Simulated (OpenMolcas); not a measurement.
**A workflow on HBS (hydrogen boron sulfide)**

Aim: a single-point energy (HF/ANO-RCC-MB), then the excited states (CASSCF(6,6)/ANO-RCC-VDZP), then the vertical excitations (CASPT2(6,6)/ANO-RCC-VDZP) of HBS (hydrogen boron sulfide). 

Program for the calculation: OpenMolcas 26.06.

### Step 1. The molecule

HBS: 3 atoms, total charge 0, spin state singlet. SMILES: `B=S`. Geometry: relaxed at PBE0-D4/def2-TZVP.

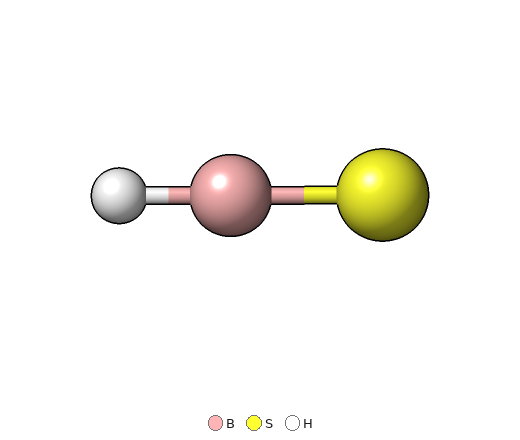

Viewed from a chosen angle; boron pink, sulfur yellow, hydrogen white.

### Step 2. A single-point energy at HF/ANO-RCC-MB (DKH2) (run 1)

File step1.input:

```
* BHS Hartree-Fock

&GATEWAY
 Coord
 3
 angstrom
 B       -0.038660      -0.014560       0.134750
 S        0.399170       0.147640      -1.393290
 H       -0.360510      -0.133080       1.258530
 Basis=ANO-RCC-MB
 Group=NoSym

&SEWARD

&SCF
 PrOrbitals=0
```

The run is started by

```console
export MOLCAS_MEM=1860
pymolcas step1.input > step1.log
```

The program printed:

```text
--- Start Module: gateway ---
[...]
--- Stop Module: gateway /rc=_RC_ALL_IS_WELL_ ---
--- Start Module: seward ---
[...]
      Basis functions           15
--- Stop Module: seward /rc=_RC_ALL_IS_WELL_ ---
--- Start Module: scf ---
[...]
       Convergence after   8 Iterations
[...]
::    Total SCF energy                               -423.8086091609
[...]
      Total spin, S                                     0.0000000000
[...]
      Total electronic charge=   22.000000
      Total            charge=   -0.000000
[...]
      Dipole Moment (debye):
      Origin of the operator (angstrom)=    0.2722    0.1006   -0.9501
                   X= -4.4517E-01               Y= -1.6508E-01               Z=  1.5535E+00           Total=  1.6245E+00
      Quadrupole Moment (debye*angstrom):
[...]
--- Stop Module: scf /rc=_RC_ALL_IS_WELL_ ---
[...]
```

Wall time 1.6 s (1 thread of Arm Neoverse V2, shared host); peak memory 0.37 GiB.

### Step 3. The excited states at CASSCF(6,6)/ANO-RCC-VDZP (DKH2, 3 states averaged) (run 2)

File step2.input:

```
* BHS CASSCF

&GATEWAY
 COORD
 3
 angstrom
 B       -0.038660      -0.014560       0.134750
 S        0.399170       0.147640      -1.393290
 H       -0.360510      -0.133080       1.258530
 BASIS=ANO-RCC-MB
 GROUP=NoSym

&SEWARD

&RASSCF
 FILEORB=$CurrDir/step1.ScfOrb
 SPIN=1
 NACTEL=6 0 0
 INACTIVE=8
 RAS2=6
 CIROOT=3 3 1
 ORBLISTING=Nothing
>>> COPY $Project.RunFile RUNFIL1
>>> COPY $Project.RasOrb INPORB

&GATEWAY
 COORD
 3
 angstrom
 B       -0.038660      -0.014560       0.134750
 S        0.399170       0.147640      -1.393290
 H       -0.360510      -0.133080       1.258530
 BASIS=ANO-RCC-VDZP
 GROUP=NoSym

&SEWARD
>>> COPY $Project.RunFile RUNFIL2

&EXPBAS

&RASSCF
 FILEORB=$Project.ExpOrb
 SPIN=1
 NACTEL=6 0 0
 INACTIVE=8
 RAS2=6
 CIROOT=3 3 1
 ORBLISTING=Nothing
 ORBAPPEAR=Compact
```

The run is started by

```console
export MOLCAS_MEM=1860
pymolcas step2.input > step2.log
```

The program printed:

```text
[...]
      Basis functions           15
[...]
      Number of active orbitals                  6
[...]
      Spin quantum number                      0.0
[...]
      Active orbitals                            6
[...]
      Number of CSFs                           175
[...]
      Number of root(s) required                 3
[...]
      Convergence after 12 iterations
[...]
      Natural orbitals and occupation numbers for root  1
      sym 1:   1.977695   1.943046   1.943046   0.057253   0.057253   0.021708
      Natural orbitals and occupation numbers for root  2
      sym 1:   1.982267   1.495040   1.495047   0.505352   0.505345   0.016948
      Natural orbitals and occupation numbers for root  3
      sym 1:   1.981096   1.496698   1.496691   0.504323   0.504330   0.016863
      ************************************************************************************************************************
      *                                                    Final results                                                     *
[...]
::    RASSCF root number  1 Total energy:   -423.87511683
::    RASSCF root number  2 Total energy:   -423.64577610
::    RASSCF root number  3 Total energy:   -423.63983505
[...]
      Basis functions           37
[...]
      Convergence after 14 iterations
[...]
      Natural orbitals and occupation numbers for root  1
      sym 1:   1.976450   1.952566   1.952566   0.047961   0.047961   0.022496
      Natural orbitals and occupation numbers for root  2
      sym 1:   1.981087   1.494440   1.494468   0.505954   0.505927   0.018125
[...]
::    RASSCF root number  1 Total energy:   -423.97866976
::    RASSCF root number  2 Total energy:   -423.76400704
::    RASSCF root number  3 Total energy:   -423.75853280
[...]
      Total electronic charge=   22.000000
      Total            charge=   -0.000000
[...]
```

Run time: 6 s. Hardware: 1 thread of Arm Neoverse V2, shared host; peak memory 0.38 GiB.

The roots found:

```csv
excited state,energy (eV)
1,5.841
2,5.990
```

### Step 4. The excited states at CASPT2(6,6)/ANO-RCC-VDZP (DKH2, ipea shift 0.25 Eh, pt2 variant MS, 3 states averaged) (run 3)

File step3.input:

```
* BHS CASPT2
&GATEWAY
Coord
3
angstrom
B       -0.038660      -0.014560       0.134750
S        0.399170       0.147640      -1.393290
H       -0.360510      -0.133080       1.258530
Basis
ANO-RCC-VDZP
Group
NoSym
&SEWARD
&RASSCF
FileOrb
$CurrDir/step2.RasOrb
Spin
1
Nactel
6 0 0
Inactive
8
Ras2
6
CIRoot
3 3 1
OrbListing
Nothing
OrbAppear
Compact
&CASPT2
Multistate
all
Imaginary
0.2
&RASSI
NrOfJobIphs
1 all
IphNames
JOBMIX
EJob
```

The run is started by

```console
export MOLCAS_MEM=1860
pymolcas step3.input > step3.log
```

The program printed:

```text
--- Start Module: gateway ---
[...]
      Basis functions           37
[...]
      Number of active orbitals                  6
[...]
      Spin quantum number                      0.0
[...]
      Active orbitals                            6
[...]
      Number of CSFs                           175
[...]
      Number of root(s) required                 3
[...]
      Convergence after  4 iterations
[...]
      printout of CI-coefficients larger than  0.05 for root  1
      energy=    -423.978670
      conf/sym  111111     Coeff  Weight
             1  222000  -0.95205 0.90640
             2  22ud00   0.14911 0.02223
             6  2u20d0  -0.14911 0.02223
            11  220200   0.09317 0.00868
            18  2udud0  -0.08262 0.00683
            26  u2du0d  -0.05432 0.00295
[...]
      Natural orbitals and occupation numbers for root  1
      sym 1:   1.976450   1.952566   1.952566   0.047961   0.047961   0.022496
      Natural orbitals and occupation numbers for root  2
      sym 1:   1.981087   1.494440   1.494467   0.505954   0.505927   0.018125
      Natural orbitals and occupation numbers for root  3
      sym 1:   1.980472   1.495998   1.495997   0.504929   0.504927   0.017677
      ************************************************************************************************************************
      *                                                    Final results                                                     *
[...]
::    RASSCF root number  1 Total energy:   -423.97866975
::    RASSCF root number  2 Total energy:   -423.76400704
[...]
::    MS-CASPT2 Root  3     Total energy:   -423.92544144
[...]
--- Start Module: rassi ---
[...]
::    RASSI State    1     Total energy:    -424.13766096102427
::    RASSI State    2     Total energy:    -423.93030092856714
::    RASSI State    3     Total energy:    -423.92544143978671
[...]
```

Wall time 3.9 s (1 thread of Arm Neoverse V2, shared host); peak memory 0.38 GiB.

The roots found:

```csv
excited state,energy (eV),strength
1,5.643,0.0000
2,5.775,0.0000
```

### Step 5. What came out

```
                                                                          quantity          value
                                                run 1, HF/ANO-RCC-MB: total energy  -423.80861 Eh
                                               run 1, HF/ANO-RCC-MB: dipole moment         1.62 D
                                                 run 1, HF/ANO-RCC-MB: HOMO energy      -12.35 eV
                                                 run 1, HF/ANO-RCC-MB: LUMO energy        1.99 eV
                                               run 1, HF/ANO-RCC-MB: HOMO–LUMO gap       14.34 eV
                  run 2, CASSCF(6,6)/ANO-RCC-VDZP: energy of the lowest of 3 roots  -423.97867 Eh
                   run 2, CASSCF(6,6)/ANO-RCC-VDZP: dipole moment (CASSCF density)         0.95 D
run 2, CASSCF(6,6)/ANO-RCC-VDZP: lowest excitation energy within this active space        5.84 eV
                  run 3, CASPT2(6,6)/ANO-RCC-VDZP: energy of the lowest of 3 roots  -424.13766 Eh
                   run 3, CASPT2(6,6)/ANO-RCC-VDZP: dipole moment (CASSCF density)         0.95 D
run 3, CASPT2(6,6)/ANO-RCC-VDZP: lowest excitation energy within this active space        5.64 eV
```
